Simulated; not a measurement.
A series of calculations on C2H7N

## 1. Relaxation

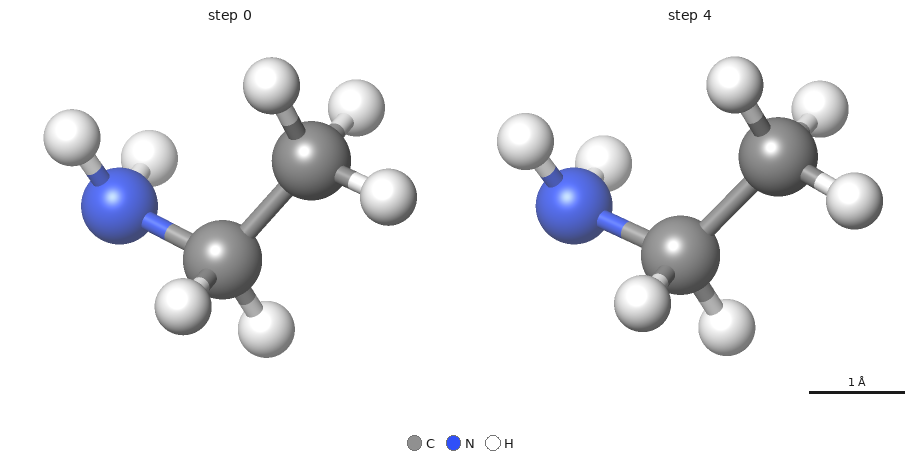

The structure of C₂H₇N before (left) and after (right) a relaxation, at one scale.

Style: ball-and-stick. Shown at a tilt.

The run was meant to prepare an end point of a later path (torsion) calculation, from a guessed geometry; whether the relaxed structure still is that end point isn't judged here.

Level of theory: RHF/def2-TZVP.

The input:
```yaml
crystal:
  periodic: [false, false, false]
  atoms:
    - { symbol: C, position_ang: [-0.726, 0.4466, -0.4807] }
    - { symbol: C, position_ang: [0.0531, -0.6963, -0.0318] }
    - { symbol: "N", position_ang: [1.1389, -0.2603, 0.7891] }
    - { symbol: H, position_ang: [-1.5318, 0.1594, -1.1202] }
    - { symbol: H, position_ang: [-0.1721, 1.1832, -1.1023] }
    - { symbol: H, position_ang: [-1.1948, 1.0527, 0.3579] }
    - { symbol: H, position_ang: [0.4718, -1.234, -0.895] }
    - { symbol: H, position_ang: [-0.5312, -1.3717, 0.5303] }
    - { symbol: H, position_ang: [0.8208, 0.2721, 1.649] }
    - { symbol: H, position_ang: [1.7545, 0.3971, 0.3068] }
basis:
  gaussian: { orbitals: def2-TZVP }
hamiltonian:
  xc: hf
relax:
  f_tol: 0.015
  max_steps: 40
```

Run as
```bash
dft run input.yaml --threads 2 --pin off --max-ram 3072MiB --backend cpu --events-out ev --progress --plain --runs-dir out
```

Summarise the run.

Answer. The largest move after the best rigid fit is that of C1, 0.091 Å. Largest moves by element: C 0.091 Å, H 0.088 Å, N 0.067 Å. Some distances before and after: C1–C2 1.454 → 1.525 Å, N3–H9 1.060 → 0.999 Å, C1–H6 1.136 → 1.086 Å, C2–H8 1.055 → 1.085 Å. Bond angles that change, for instance: C1–C2–N3 110.2° → 115.5°, H4–C1–H5 102.7° → 107.9°, C2–C1–H5 115.2° → 111.0°. Over 4 geometry steps the energy falls by 8.31 kcal/mol. Largest force component: 3.2 eV/Å at the start, 0.0064 eV/Å at the end.

## 2. Relaxation

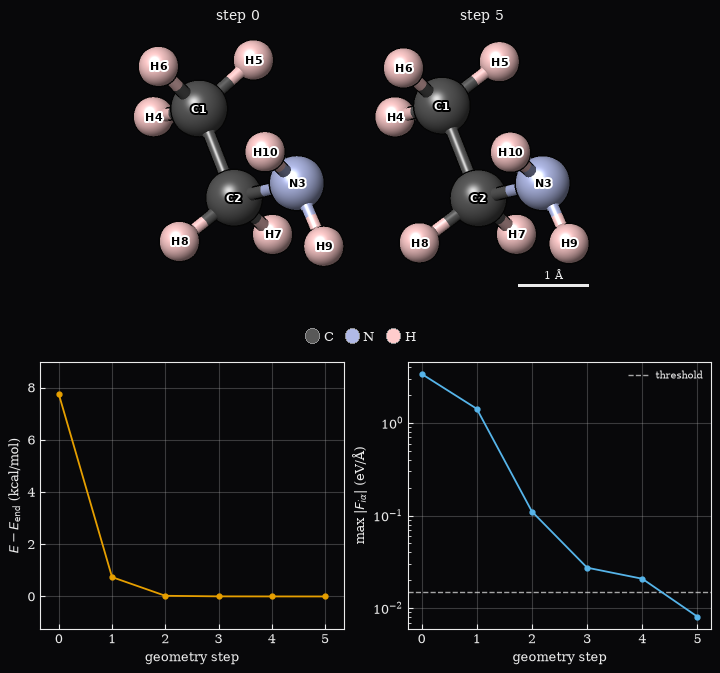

First and last geometry of a relaxation of C2H7N, with the history of the run. Style: ball-and-stick. Shown from a free direction.

The run was meant to prepare an end point of a later path (torsion) calculation, from a guessed geometry; whether the relaxed structure still is that end point isn't judged here.

The calculation used RHF/def2-TZVP. Set-up: no spin polarisation; force threshold 0.015 eV/Å; at most 40 steps.

> Did the run converge, and what did it change?

It converged. H8 moves most after the best rigid fit: 0.074 Å. Largest moves by element: H 0.074 Å, C 0.050 Å, N 0.044 Å. Near-neighbour distances that change, for instance: C1–C2 1.454 → 1.519 Å, N3–H9 1.060 → 0.998 Å, C1–H6 1.136 → 1.086 Å, C2–H8 1.055 → 1.091 Å. Bond angles that change, for instance: H4–C1–H5 102.7° → 108.7°, N3–C2–H8 108.1° → 112.8°, C2–C1–H5 115.2° → 110.6°. Over 5 geometry steps the energy falls by 7.75 kcal/mol. The largest force component goes from 3.4 to 0.0081 eV/Å.

| step | E − E(0), kcal/mol | largest force component, eV/Å |
| --- | --- | --- |
| 0 | 0.00 | 3.3907 |
| 1 | -7.01 | 1.4232 |
| 2 | -7.72 | 0.1105 |
| 3 | -7.74 | 0.0274 |
| 4 | -7.75 | 0.0208 |
| 5 | -7.75 | 0.0081 |

## 3. Path

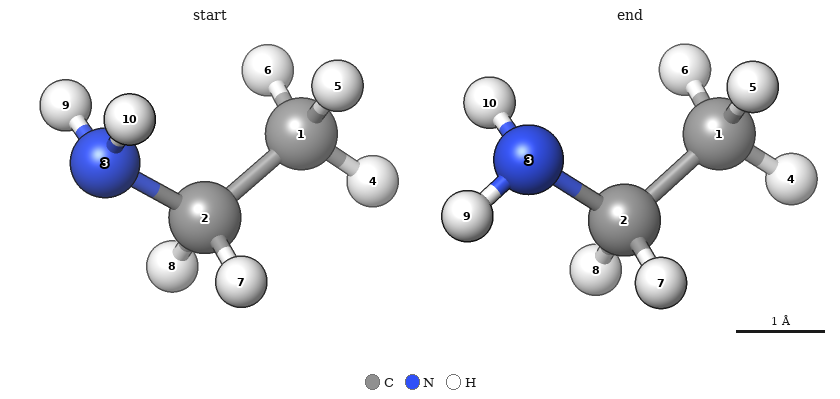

The two relaxed end points of a path for C$_{2}$H$_{7}$N. A ball-and-stick model, seen at a tilt.

Level of theory: RHF/def2-TZVP.

Set-up: 5 movable images; climbing image; force threshold 0.03 eV/Å; iteration limit 60.

Start:
```xyz
10

C    -0.7899    0.4957   -0.5237
C     0.0785   -0.6517   -0.0183
N     1.1925   -0.2659    0.8292
H    -1.5979    0.1269   -1.1480
H    -0.2051    1.1957   -1.1132
H    -1.2306    1.0438    0.3038
H     0.4793   -1.2022   -0.8628
H    -0.5347   -1.3523    0.5385
H     0.8753    0.2091    1.6490
H     1.8158    0.3497    0.3486
```

End:
```xyz
10

C    -0.8025    0.5080   -0.6373
C     0.0669   -0.5570    0.0095
N     1.2269    0.0425    0.6482
H    -1.6590    0.0592   -1.1285
H    -0.2352    1.0689   -1.3704
H    -1.1762    1.2078    0.1049
H     0.4248   -1.2407   -0.7528
H    -0.5397   -1.1449    0.6997
H     1.8237   -0.6531    1.0437
H     0.9533    0.6582    1.3861
```

> Predict the minimum-energy path and its barrier.

The energy climbs by 0.100 eV to image 3 and then falls by 0.107 eV, so the end point sits at −0.007 eV. The motion is a rotation about the C2–N3 bond by about 120°. No bond forms or breaks between the ends. Bond angles that change up to the highest image, for instance: C1–C2–N3 115.5° → 112.9°, N3–C2–H8 107.8° → 110.0°. The band converged in 5 iterations. The largest component of the band force went from 5.6 to 0.022 eV/Å. The climbing image converged on the top of the path. Its vibrational analysis gives one imaginary mode (290i cm⁻¹), as a transition state must have.

Energies of the converged images:

```json
{"image": "0", "path (Å)": "0.00", "E (eV)": "0.000"}
{"image": "1", "path (Å)": "0.40", "E (eV)": "0.023"}
{"image": "2", "path (Å)": "0.79", "E (eV)": "0.074"}
{"image": "3", "path (Å)": "1.19", "E (eV)": "0.100"}
{"image": "4", "path (Å)": "1.60", "E (eV)": "0.071"}
{"image": "5", "path (Å)": "2.01", "E (eV)": "0.018"}
{"image": "6", "path (Å)": "2.43", "E (eV)": "-0.007"}
```

The geometry at the top of the path:

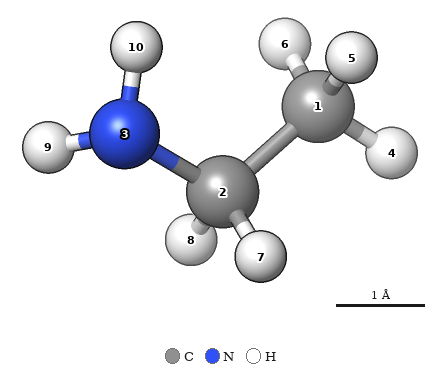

Cost: 26 s on 2 threads of Arm Neoverse V1 (shared host), peak memory 0.22 GiB.
